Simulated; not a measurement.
# The 3-layer 1T-ZrS2 (AA) under a gate, part 3 of 3

Aim: charge, voltage and capacitance of the 3-layer 1T-ZrS2 (AA) in a field-effect set-up.

Plane-wave DFT, PBE-D3(BJ), built-in PAW.

So far. Step 8 (Gated layer, added electrons -1×10¹³ per cm², start …): Against the uncharged case this takes -1.25 V.

## 9. Gated layer, added electrons -3×10¹³ per cm², start atoms

File input.yaml:

```yaml
crystal:
  lattice:
    - [3.6393126796, 0.0, 0.0]
    - [-1.8196563398, 3.1517372329, 0.0]
    - [0.0, 0.0, 59.8834701075]
  atoms:
    - { symbol: S, position: [0.6666666667, 0.3333333333, 0.3799045038] }
    - { symbol: Zr, position: [0.0, 0.0, 0.404326442] }
    - { symbol: S, position: [0.3333333333, 0.6666666667, 0.4286974359] }
    - { symbol: S, position: [0.6666666667, 0.3333333333, 0.4756411064] }
    - { symbol: Zr, position: [0.0, 0.0, 0.5] }
    - { symbol: S, position: [0.3333333333, 0.6666666667, 0.5243588936] }
    - { symbol: S, position: [0.6666666667, 0.3333333333, 0.5713025641] }
    - { symbol: Zr, position: [0.0, 0.0, 0.595673558] }
    - { symbol: S, position: [0.3333333333, 0.6666666667, 0.6200954962] }
  periodic: [true, true, false]
  symmetry: { detect: true }
total_charge: 0.03441
kpoints:
  mp_grid: { grid: [48, 48, 1] }
hamiltonian:
  xc: pbe
  dispersion: d3bj
scf:
  occupations: { method: fermi_dirac, width: 0.02585 }
  convergence: { dr2_threshold: 1.0e-10 }
output:
  forces: true
  eigenvalues: true
  write_potential: true
  write_density: true
  volumetric_format: npy
external_charges:
  - { charge: 0, barrier: 10, axis: 3, height: 40.633, sigma: 0.25 }
  - { charge: -0.03441, axis: 3, height: 42.133, sigma: 0.5 }
```

Started as:

```
> dft run input.yaml --threads 4 --pin off --max-ram 16384MiB --backend cpu --events-out ev --progress --plain --runs-dir out
```

Numbers of over 12 decimals in the logs are rounded to 6 here.

Log:

```text
[...]
Crystal: 9 atoms, lattice volume = 686.873 Å³
Basis set: ecut = 420 eV, 13245 PW (Γ), exchange–correlation on 50×50×810 points (8 copies of the dense FFT grid, shifted against one another)
Bands: 45, of which v1, the nominal top of the filled ones, is band 36 counted from 1 (35 counted from 0)
Symmetry: 6 space group operations
k-points: 217 of 2304 (time reversal used)
[...]
--- Band table (eV; the first three rows and the last of 217) ---
  k-point 0: bands = [... 32 lower, -7.5913, -7.5818, -7.4142, -7.4142, -5.9344, -5.9344, -5.8962, -5.8962, ... 5 higher]
  k-point 1: bands = [... 32 lower, -7.6058, -7.5737, -7.4463, -7.4289, -5.9265, -5.9167, -5.8875, -5.8780, ... 5 higher]
  k-point 2: bands = [... 32 lower, -7.6475, -7.5882, -7.5186, -7.4710, -5.9072, -5.8660, -5.8656, -5.8260, ... 5 higher]
  k-point 216: bands = [... 32 lower, -9.2513, -9.1737, -9.1224, -8.8794, -5.1799, -5.1129, -4.9391, -4.5588, ... 5 higher]
[key lines of the parts left out:]
SCF converged after 18 iterations
Free energy (F): -17980.437672 eV
Fermi energy:    -7.463446 eV
```

Elapsed: 12 min, on 4 threads of Arm Neoverse N1, shared host; peak memory 4.3 GiB; 46 min of CPU time.

Against the uncharged case this takes -2.81 V.

## 10. Gated layer, added electrons -6×10¹³ per cm²

Changes to input.yaml since step 9:

```diff
@@ -17,5 +17,8 @@
   symmetry: { detect: true }
-total_charge: 0.03441
+total_charge: 0.068821
 kpoints:
   mp_grid: { grid: [48, 48, 1] }
+  band_path:
+    path: [[0, 0, 0], [0.5, 0, 0], [0.33333333, 0.33333333, 0], [0, 0, 0]]
+    npoints: 16
 hamiltonian:
@@ -29,2 +32,3 @@
   eigenvalues: true
+  dos: { projected: true, e_range: [-3, 3], de: 0.01 }
   write_potential: true
@@ -32,4 +36,5 @@
   volumetric_format: npy
+  elf: true
 external_charges:
   - { charge: 0, barrier: 10, axis: 3, height: 40.633, sigma: 0.25 }
-  - { charge: -0.03441, axis: 3, height: 42.133, sigma: 0.5 }
+  - { charge: -0.068821, axis: 3, height: 42.133, sigma: 0.5 }
```

Log:

```text
[...]
Crystal: 9 atoms, lattice volume = 686.873 Å³
Basis set: ecut = 420 eV, 13245 PW (Γ), exchange–correlation on 50×50×810 points (8 copies of the dense FFT grid, shifted against one another)
Bands: 45, of which v1, the nominal top of the filled ones, is band 36 counted from 1 (35 counted from 0)
Symmetry: 6 space group operations
k-points: 217 of 2304 (time reversal used)
[...]
--- Band table (eV; the first three rows and the last of 217) ---
  k-point 0: bands = [... 32 lower, -8.7567, -8.6992, -8.4855, -8.4855, -7.1079, -7.1079, -7.0568, -7.0568, ... 5 higher]
  k-point 1: bands = [... 32 lower, -8.7711, -8.6941, -8.5179, -8.5003, -7.0999, -7.0902, -7.0481, -7.0387, ... 5 higher]
  k-point 2: bands = [... 32 lower, -8.8125, -8.6966, -8.6007, -8.5426, -7.0803, -7.0388, -7.0269, -6.9868, ... 5 higher]
  k-point 216: bands = [... 32 lower, -10.3564, -10.2633, -10.1989, -9.9732, -6.3499, -6.2755, -6.0038, -5.7238, ... 5 higher]
[key lines of the parts left out:]
SCF converged after 19 iterations
Free energy (F): -17980.107396 eV
Fermi energy:    -8.592439 eV
```

Elapsed: 13 min, on 4 threads; peak memory 4.4 GiB.

The density of states has structure finer than the step of the table below, so its rows give means over 0.25 eV, whole bins alone (the curve runs from -3 to 1.99 eV). Peaks (eV: height): -2.640: 19.7, -2.610: 20.5, -2.520: 19.5, -2.430: 20.0, -2.280: 22.5, -2.160: 18.4, -2.040: 16.8.

Table of density of states by energy, zero at the Fermi level; means over each step:

```tsv
energy (eV)	density of states (states/eV a cell)
-2.75	12.1
-2.50	13.8
-2.25	14.0
-2.00	9.77
-1.75	7.35
-1.50	7.26
-1.25	9.63
-1.00	7.96
-0.75	7.83
-0.50	4.91
-0.25	2.16
0.00	1.53
0.25	5.6e-5
0.50	0
0.75	0.0485
1.00	1.91
1.25	3.43
1.50	5.76
1.75	6.46
```

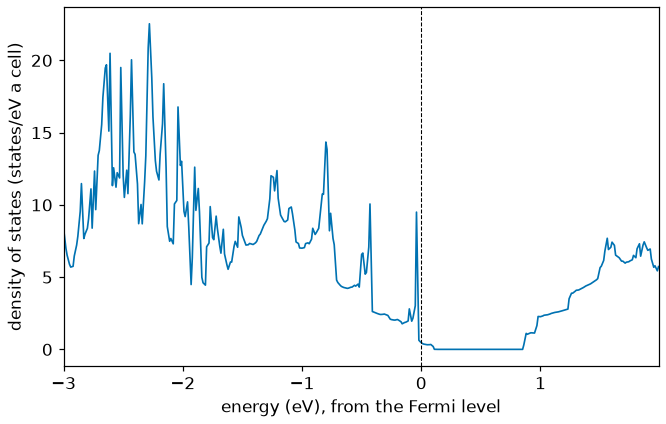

Density of states, plotted against energy.

Against the uncharged case this takes -5.12 V.

## 11. Gated layer, added electrons -10×10¹³ per cm²

Changes to input.yaml since step 10:

```diff
@@ -17,3 +17,3 @@
   symmetry: { detect: true }
-total_charge: 0.068821
+total_charge: 0.114702
 kpoints:
@@ -39,2 +39,2 @@
   - { charge: 0, barrier: 10, axis: 3, height: 40.633, sigma: 0.25 }
-  - { charge: -0.068821, axis: 3, height: 42.133, sigma: 0.5 }
+  - { charge: -0.114702, axis: 3, height: 42.133, sigma: 0.5 }
```

Log:

```text
[...]
Crystal: 9 atoms, lattice volume = 686.873 Å³
Basis set: ecut = 420 eV, 13245 PW (Γ), exchange–correlation on 50×50×810 points (8 copies of the dense FFT grid, shifted against one another)
Bands: 45, of which v1, the nominal top of the filled ones, is band 36 counted from 1 (35 counted from 0)
Symmetry: 6 space group operations
k-points: 217 of 2304 (time reversal used)
[...]
k-point 0: bands = [... 32 lower, -10.3130, -10.1916, -9.9361, -9.9361, -8.6702, -8.6702, -8.6097, -8.6097, ... 5 higher]
  k-point 1: bands = [... 32 lower, -10.3274, -10.1875, -9.9686, -9.9509, -8.6621, -8.6524, -8.6011, -8.5916, ... 5 higher]
  k-point 2: bands = [... 32 lower, -10.3686, -10.1854, -10.0551, -9.9932, -8.6423, -8.6009, -8.5800, -8.5399, ... 5 higher]
  k-point 216: bands = [... 32 lower, -11.8448, -11.8012, -11.5858, -11.4322, -7.9103, -7.8294, -7.4474, -7.2806, ... 5 higher]
[key lines of the parts left out:]
SCF converged after 20 iterations
Free energy (F): -17979.552120 eV
Fermi energy:    -10.091355 eV
```

Run time: 13 min. Hardware: 4 threads; peak memory 4.2 GiB.

Against the uncharged case this takes -8.18 V.

## 12. The series together

This step: plane-wave DFT, PBE-D3(BJ), built-in PAW; charging by gates.

The potential behind each gate is read from every run and counted from the uncharged case.

Voltage on the gate against the layer's Fermi level, from the uncharged case. Table of gate voltage by added electrons:

```tsv
added electrons (10¹³ per cm²)	gate voltage (V)
-10.00	-8.18
-6.00	-5.12
-3.00	-2.81
-1.00	-1.25
0.00	0
1.00	1.24
3.00	2.75
6.00	4.96
10.00	7.84
```

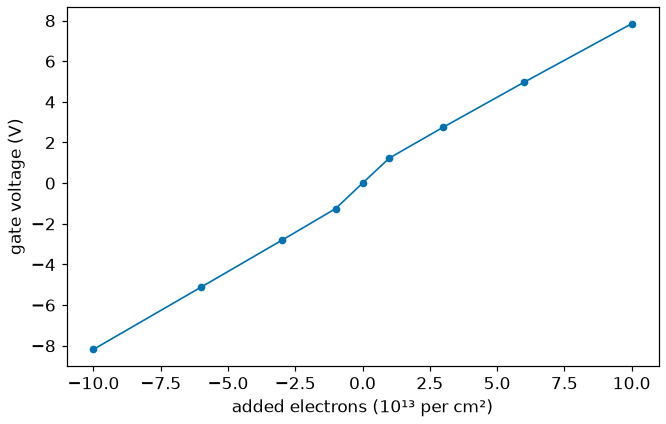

Gate voltage against added electrons.

Charge step over voltage step between neighbouring densities. The total capacitance by added electrons:

```tsv
added electrons (10¹³ per cm²)	total capacitance (µF/cm²)
-8.00	2.09
-4.50	2.09
-2.00	2.06
-0.50	1.28
0.50	1.30
2.00	2.11
4.50	2.17
8.00	2.23
```

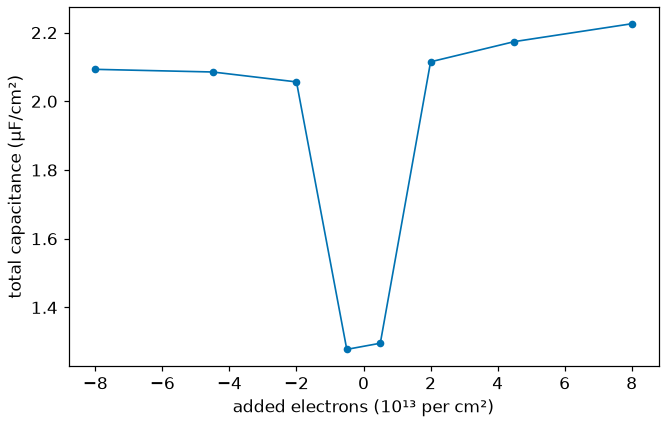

Total capacitance, plotted against added electrons.

Work function of the face away from the gate. Work function of the far face against added electrons:

```tsv
added electrons (1e13 /cm²)	work function of the far face (eV)
-10.00	6.14
-6.00	6.21
-3.00	6.25
-1.00	6.28
0.00	5.88
1.00	5.46
3.00	5.46
6.00	5.46
10.00	5.46
```

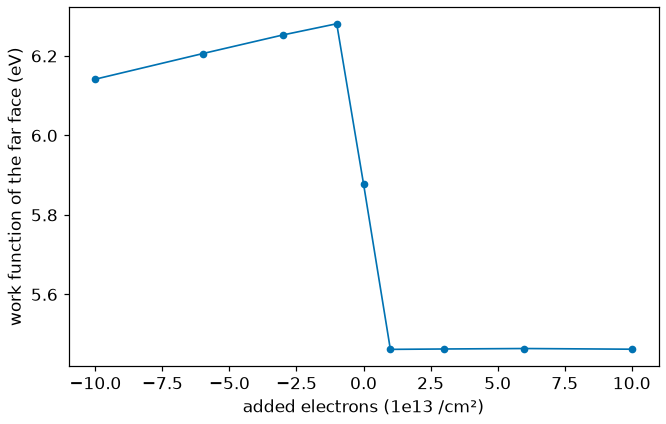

Work function of the far face, plotted against added electrons.

By hand: 10¹³ electrons per cm² are 0.001 e/Å², which by Gauss's law end a field of 0.181 V/Å. At 10×10¹³ holes per cm² the field towards a gate is 1.810 V/Å, which over the 5 Å from the outer atoms would drop 9.05 V; the run needs 8.18 V.

## 13. The same run with other settings: scf.mixing.preconditioner = "ldos"

This step: plane-wave DFT, PBE-D3(BJ), built-in PAW.

A run with a changed input: it repeats the earlier run at 1 × 10¹³ added electrons per cm² with scf.mixing.preconditioner to ldos.

input.yaml, the sections that differ from step 11:

```yaml
total_charge: -0.01147
kpoints:
  mp_grid: { grid: [48, 48, 1] }
scf:
  occupations: { method: fermi_dirac, width: 0.02585 }
  convergence: { dr2_threshold: 1.0e-10 }
  mixing: { preconditioner: ldos }
output:
  forces: true
  eigenvalues: true
  write_potential: true
  write_density: true
  volumetric_format: npy
external_charges:
  - { charge: 0, barrier: 10, axis: 3, height: 40.633, sigma: 0.25 }
  - { charge: 0.01147, axis: 3, height: 42.133, sigma: 0.5 }
# crystal, hamiltonian: as in step 11
```

Log:

```text
[...]
Crystal: 9 atoms, lattice volume = 686.873 Å³
Basis set: ecut = 420 eV, 13245 PW (Γ), exchange–correlation on 50×50×810 points (8 copies of the dense FFT grid, shifted against one another)
Bands: 46, of which v1, the nominal top of the filled ones, is band 36 counted from 1 (35 counted from 0)
Symmetry: 6 space group operations
k-points: 217 of 2304 (time reversal used)
[...]
SCF iter   1: F=—  HF=-17983.135889 eV  |F-HF|=—  |Δ(HF+E_count)|=         —  Δρ=2.75e-2  dr2=8.17e0  ethr=3.10e-3  ⟨swp⟩=13.3  Hψ=71914  notcnv=0  defer=2
[...]
SCF iter  16: F=-17980.751093 eV  HF=-17980.751093 eV  |F-HF|=1.39e-9  |Δ(HF+E_count)|=   3.71e-9  Δρ=5.88e-8  dr2=3.43e-11  ethr=1.00e-12  ⟨swp⟩=26.7  Hψ=89684  notcnv=0
SCF 1 converged in 16 iterations: F = -17980.751093 eV  dr2 = 3.43e-11
[...]
SCF converged after 16 iterations
Free energy (F): -17980.751093 eV
[...]
Internal energy: -17980.750183 eV  (E = F + TS)
E sigma→0 (E₀):  -17980.750638 eV
Entropy (-TS):   -0.000910 eV (-0.101 meV/atom)
Fermi energy:    -5.043547 eV
[...]
--- Forces (eV/Å), atoms and charges each counted from 1 ---
  atom   1  S      0.00000000     0.00000000     0.00000553
  atom   2  Zr     0.00000000    -0.00000000    -0.00221058
  atom   3  S      0.00000000    -0.00000000     0.00121424
  atom   4  S      0.00000000     0.00000000     0.00426692
  atom   5  Zr     0.00000000     0.00000000    -0.01387564
  atom   6  S      0.00000000    -0.00000000     0.00976418
  atom   7  S      0.00000000     0.00000000     0.01473812
  atom   8  Zr     0.00000000     0.00000000    -0.04893347
  atom   9  S      0.00000000    -0.00000000     0.03176310
  external charge   1     0.00000000     0.00000000     0.00430727
  external charge   2     0.00000000     0.00000000    -0.00103755
  max |Σ_I F_I| component, the external charges' with the atoms': 2.12e-6 eV/Å
--- Band table (eV; the first three rows and the last of 217) ---
  k-point 0: bands = [... 32 lower, -6.0561, -6.0561, -5.9743, -5.9743, -4.3879, -4.3879, -4.3355, -4.3355, ... 6 higher]
  k-point 1: bands = [... 32 lower, -6.0711, -6.0599, -6.0063, -5.9885, -4.3799, -4.3701, -4.3274, -4.3178, ... 6 higher]
  k-point 2: bands = [... 32 lower, -6.1139, -6.1135, -6.0424, -6.0293, -4.3603, -4.3188, -4.3074, -4.2683, ... 6 higher]
  k-point 216: bands = [... 32 lower, -7.7582, -7.7487, -7.6338, -7.3874, -3.6307, -3.5680, -3.5085, -3.0143, ... 6 higher]
```

Elapsed: 11 min, on 4 threads; peak memory 4.3 GiB; 43 min of CPU time.

Numbers from this step:

* energy at zero smearing: -17980.7506 eV
* potential beyond the upper barrier and gate, less the barrier, from the Fermi level: 4.626 eV

```tsv
quantity	this run	earlier run	difference
potential beyond the upper barrier and gate, less the barrier, from the Fermi level (eV)	4.626	4.626	0
```

Nothing in the table moves by 0.01 in its unit.

## 14. Varying the input

This step: plane-wave DFT, PBE-D3(BJ), built-in PAW, but for the change named below.

Another changed input: it repeats the earlier run at 1 × 10¹³ added electrons per cm² with accuracy to low, hamiltonian.xc from pbe to pbesol and basis.ecutwfc to 450 eV.

Changes to input.yaml since step 13:

```diff
@@ -21,3 +21,3 @@
 hamiltonian:
-  xc: pbe
+  xc: pbesol
   dispersion: d3bj
@@ -26,3 +26,2 @@
   convergence: { dr2_threshold: 1.0e-10 }
-  mixing: { preconditioner: ldos }
 output:
@@ -36 +35,4 @@
   - { charge: 0.01147, axis: 3, height: 42.133, sigma: 0.5 }
+accuracy: low
+basis:
+  ecutwfc: "450 eV"
```

Log:

```text
[...]
Crystal: 9 atoms, lattice volume = 686.873 Å³
Basis set: ecut = 450 eV, 14955 PW (Γ), exchange–correlation on 54×54×864 points (8 copies of the dense FFT grid, shifted against one another)
Bands: 46, of which v1, the nominal top of the filled ones, is band 36 counted from 1 (35 counted from 0)
Symmetry: 6 space group operations
k-points: 217 of 2304 (time reversal used)
[...]
SCF iter   1: F=—  HF=-17714.294174 eV  |F-HF|=—  |Δ(HF+E_count)|=         —  Δρ=2.61e-2  dr2=7.25e0  ethr=3.10e-3  ⟨swp⟩=13.9  Hψ=73135  notcnv=0  defer=6
[...]
SCF iter  16: F=-17712.007710 eV  HF=-17712.007710 eV  |F-HF|=1.16e-9  |Δ(HF+E_count)|=   1.36e-9  Δρ=6.76e-8  dr2=4.02e-11  ethr=1.00e-12  ⟨swp⟩=26.7  Hψ=89073  notcnv=0
SCF 1 converged in 16 iterations: F = -17712.007710 eV  dr2 = 4.02e-11
[...]
SCF converged after 16 iterations
Free energy (F): -17712.007710 eV
[...]
Internal energy: -17712.006807 eV  (E = F + TS)
E sigma→0 (E₀):  -17712.007258 eV
Entropy (-TS):   -0.000902 eV (-0.100 meV/atom)
Fermi energy:    -5.113475 eV
[...]
--- Forces (eV/Å), atoms and charges each counted from 1 ---
  atom   1  S      0.00000000     0.00000000     0.24699065
  atom   2  Zr    -0.00000000    -0.00000000     0.01443799
  atom   3  S      0.00000000    -0.00000000    -0.14413056
  atom   4  S      0.00000000     0.00000000     0.15775381
  atom   5  Zr    -0.00000000     0.00000000    -0.01376476
  atom   6  S      0.00000000    -0.00000000    -0.14384259
  atom   7  S      0.00000000     0.00000000     0.15987222
  atom   8  Zr     0.00000000     0.00000000    -0.06456788
  atom   9  S      0.00000000    -0.00000000    -0.21580749
  external charge   1     0.00000000     0.00000000     0.00409712
  external charge   2     0.00000000     0.00000000    -0.00103757
  max |Σ_I F_I| component, the external charges' with the atoms': 9.54e-7 eV/Å
--- Band table (eV; the first three rows and the last of 217) ---
  k-point 0: bands = [... 32 lower, -6.0522, -6.0522, -5.9697, -5.9697, -4.4453, -4.4453, -4.3927, -4.3927, ... 6 higher]
  k-point 1: bands = [... 32 lower, -6.0679, -6.0618, -6.0034, -5.9845, -4.4368, -4.4269, -4.3841, -4.3743, ... 6 higher]
  k-point 2: bands = [... 32 lower, -6.1140, -6.1125, -6.0463, -6.0270, -4.4164, -4.3739, -4.3633, -4.3241, ... 6 higher]
  k-point 216: bands = [... 32 lower, -7.7691, -7.7597, -7.6612, -7.4065, -3.6930, -3.6286, -3.5670, -3.0647, ... 6 higher]
```

Run time: 12 min. Hardware: 4 threads; peak memory 4.7 GiB.

```tsv
quantity	this run	earlier run	difference
potential beyond the upper barrier and gate, less the barrier, from the Fermi level (eV)	4.697	4.626	0.071
```

It moves by +0.0712 eV.

The change shows in the results, which are not taken further.

## 15. Summary of results

| Quantity | Value |
| --- | --- |
| gap with uncharged gates | 0.973 eV |
| gate voltage at 10×10¹³ holes per cm² | -8.18 V |
| gate voltage at 10×10¹³ electrons per cm² | +7.84 V |
| total capacitance near 8×10¹³ holes per cm² | 2.09 µF/cm² |

In words: Putting 10×10¹³ holes per cm² on the layer takes -8.18 V on the gate; how far the Fermi level moves against the bands is taken for single layers without spin and with an even electron count alone. Between the first holes and the first electrons the voltage runs over 2.49 V: the drop across the plates for that charge, plus the way of the Fermi level through the region of the 0.97 eV gap. The zero of the voltage lies where the smearing puts the uncharged Fermi level. Plates 5 Å apart would give 1.77 µF/cm² in vacuum; the computed total runs from 1.3 to 2.23 µF/cm². A value over that of the plates means that the screening charge has its centre outside the outer atoms; a low density of states works the other way. Few carriers sample few k-points, so the slopes at the lowest densities depend on the mesh and on the temperature. The gates are charged sheets behind model barriers, not atoms. Spin-orbit coupling is left out.

[Logs are printed without paths, hosts, clocks, repeated set-up lines and the standing remarks that a program may print on its own settings, such as how far it seeks lower states.]

[Hosts, paths, dates, database ids (printed as entryN), source tags and the programs' standing remarks are cut or masked in the printed files.]

[Maps of the electrostatic potential energy from the program leave out the sawtooth potential of an applied field or a dipole correction, so their vacuum need not be flat; planar profiles and work functions include it.]
